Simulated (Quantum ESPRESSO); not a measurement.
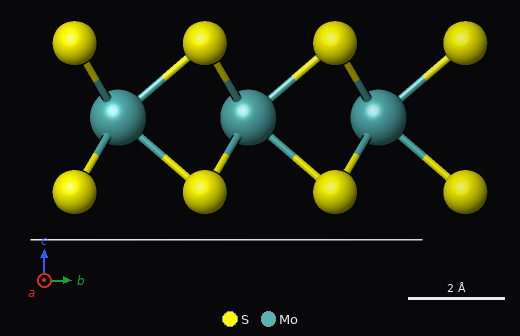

This is the input geometry for a relaxation of a free-standing layer of MoS$_{2}$ (a generated structure, set up in P-6m2). The picture is a ball-and-stick view of the 2 × 3 repeat of the cell, outlined in the plane, without the vacuum, seen along the a axis.

The run lets the atoms move in a fixed cell.

All numbers below come from Kohn-Sham DFT of a periodic cell, LDA, PseudoDojo 0.4.1 SR LDA standard in Quantum ESPRESSO.

Input
```
&CONTROL
  calculation = 'relax'
  prefix = 'pwscf'
  outdir = './tmp'
  pseudo_dir = './pseudo'
  tprnfor = .true.
  disk_io = 'low'
  nstep = 40
  forc_conv_thr = 0.0004
  etot_conv_thr = 1d-05
/
&SYSTEM
  ibrav = 0
  nat = 3
  ntyp = 2
  ecutwfc = 80
  nbnd = 20
  occupations = 'smearing'
  smearing = 'gaussian'
  degauss = 0.00146997
/
&ELECTRONS
  conv_thr = 6d-10
  electron_maxstep = 120
  mixing_beta = 0.5
/
&IONS
  ion_dynamics = 'bfgs'
/
ATOMIC_SPECIES
S     32.0600 S.upf
Mo    95.9500 Mo.upf
CELL_PARAMETERS angstrom
   3.1610000000    0.0000000000    0.0000000000
  -1.5805000000    2.7375063014    0.0000000000
   0.0000000000    0.0000000000   21.1300000000
ATOMIC_POSITIONS crystal
S      0.6666666667    0.3333333333    0.4259346900
Mo     0.3333333333    0.6666666667    0.5000000000
S      0.6666666667    0.3333333333    0.5740653100
K_POINTS automatic
10 10 1 0 0 0
```

Run as
```bash
OMP_NUM_THREADS=1 pw.x -in pw.in > pw.out
```

**What does the optimiser find from here?**

The largest moves, 0.026 Å, are those of S atoms. Mo stays in place. The cell stays as it was. Near-neighbour distances that change, for instance: Mo–S 2.404 → 2.387 Å. The energy falls by 4.4 meV per atom in 4 geometry steps. Largest force component: 0.5 eV/Å at the start, under 0.0001 eV/Å at the end.

The LDA relaxation behind this (3 atoms in its input) took 4.2 min on one thread of Arm Neoverse V1. The host was shared with other jobs, which can slow a run. The version of Quantum ESPRESSO was 7.5.
